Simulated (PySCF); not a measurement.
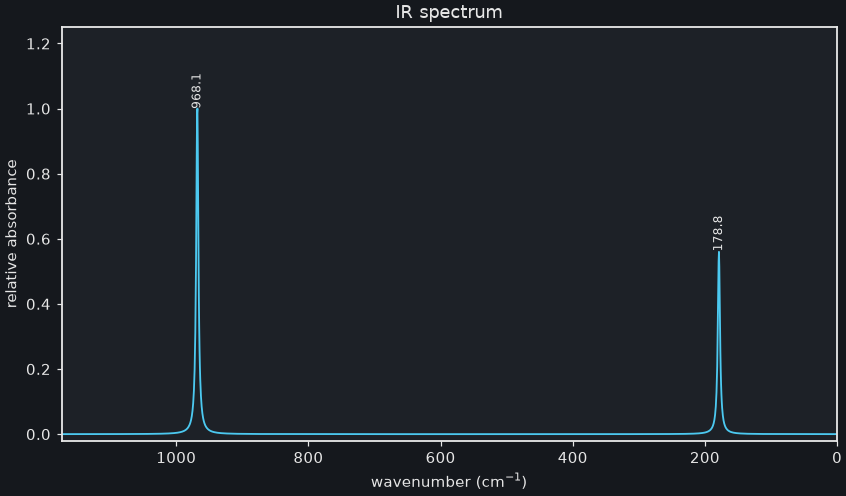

Unscaled harmonic wavenumbers and double-harmonic intensities, PBE0/def2-TZVP in PySCF 2.14.0, isolated molecule. Structures are the lowest points that the searches found. Degenerate modes count as one line, with their intensities summed. Lorentzian lines of 4 cm⁻¹ full width. Close modes add up in the curve.

### Whose IR spectrum is this?
A. SiCl₄, singlet
B. CF₄, singlet
C. AlSF, singlet

Option C. It has its most intense lines at 968.1 and 178.8 cm⁻¹.

Cost: 3 of the runs behind this (PySCF; inputs of 3 to 5 atoms) took 7.8 to 47 s of wall time each, on 2 to 4 threads of AMD EPYC 9R45 (Zen 5) or Arm Neoverse V2. The hosts were shared with other jobs.
